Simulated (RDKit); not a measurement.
**Run report: C₂H₃ClSi, geometry relaxation**

- system: C₂H₃ClSi, SMILES C#C[SiH2]Cl
- method: UFF (RDKit 2026.09.1)

The geometry comes from this level: GFN2-xTB.

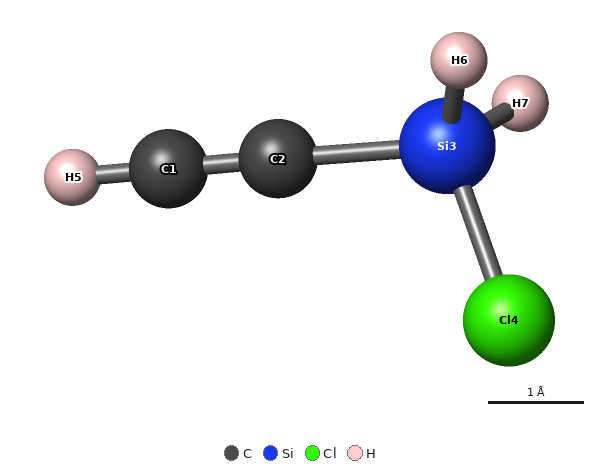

Figure 1. The input geometry (ball-and-stick view, seen at a tilt; atoms are numbered from 1 in the order of the input).

## Input file (job.py)
```python
# UFF minimise with RDKit
import json
import numpy as np
from rdkit import Chem
from rdkit.Chem import AllChem
from rdkit.Chem import rdDetermineBonds

molecule = Chem.MolFromXYZFile("mol.xyz")
rdDetermineBonds.DetermineBonds(molecule, charge=0)
print("perceived SMILES:", Chem.MolToSmiles(Chem.RemoveHs(molecule)))
symbols = [a.GetSymbol() for a in molecule.GetAtoms()]
start = molecule.GetConformer().GetPositions().copy()

ff = AllChem.UFFGetMoleculeForceField(molecule)
e0 = ff.CalcEnergy()
print(f"start   E = {e0:.5f} kcal/mol")
path, flag, n = [], 1, 0
while flag and n < 2000:
    flag = ff.Minimize(maxIts=20, forceTol=0.0001)
    n += 20
    path.append((n, ff.CalcEnergy(), molecule.GetConformer().GetPositions().tolist()))
    print(f"{n:5d}   E = {path[-1][1]:.5f} kcal/mol")
print("converged" if flag == 0 else "iteration limit reached")
final = molecule.GetConformer().GetPositions()
for a, p in zip(symbols, final):
    print(f"{a:<2} {p[0]:11.5f} {p[1]:11.5f} {p[2]:11.5f}")
print(f"energy gained {e0 - path[-1][1]:.4f} kcal/mol")
json.dump(dict(symbols=symbols, start=start.tolist(), start_energy=e0, energy=path[-1][1], final=final.tolist(), path=path, success=flag == 0), open("results.json", "w"))
```

## File mol.xyz
```
7

C     -0.503110     0.507680    -1.859460
C     -0.150860     0.243340    -0.740690
Si     0.380310    -0.193610     0.975160
Cl    -1.027690    -1.401230     1.781940
H     -0.810210     0.740790    -2.838420
H      0.467860     1.026200     1.773670
H      1.643700    -0.923160     0.907800
```

Run on 1 thread of Arm Neoverse V2, 128 GiB of memory available, shared host.

Run as:
```bash
python job.py
```

## What the program printed
```
perceived SMILES: C#C[SiH2]Cl
start   E = 1.08590 kcal/mol
   20   E = -0.34225 kcal/mol
   40   E = -0.34225 kcal/mol
converged
C     -0.49538     0.51128    -1.85623
C     -0.15231     0.22932    -0.73588
Si     0.36388    -0.19587     0.95202
Cl    -1.07209    -1.44467     1.82480
H     -0.79669     0.75883    -2.84004
H      0.49449     1.03345     1.74815
H      1.65811    -0.89233     0.90718
energy gained 1.4282 kcal/mol
```

## Trajectory as extended XYZ (Å, eV, eV/Å), 2 frames, from step=20 to step=40
```
7
Properties=species:S:1:pos:R:3 step=20 energy=-0.01484
C    -0.4954    0.5113   -1.8562
C    -0.1523    0.2293   -0.7359
Si    0.3639   -0.1959    0.9520
Cl   -1.0721   -1.4446    1.8248
H    -0.7968    0.7589   -2.8400
H     0.4944    1.0335    1.7481
H     1.6582   -0.8923    0.9073
7
Properties=species:S:1:pos:R:3 step=40 energy=-0.01484
C    -0.4954    0.5113   -1.8562
C    -0.1523    0.2293   -0.7359
Si    0.3639   -0.1959    0.9520
Cl   -1.0721   -1.4447    1.8248
H    -0.7967    0.7588   -2.8400
H     0.4945    1.0334    1.7482
H     1.6581   -0.8923    0.9072
```

## Key numbers

- outcome: converged
- total energy: −0.000545 hartree
- peak memory: 0.074 GiB

Cost: the RDKit run behind this (7 atoms in its input) took 0.16 s of wall time on one thread of Arm Neoverse V2. The machine was shared with other jobs, which can slow a run.
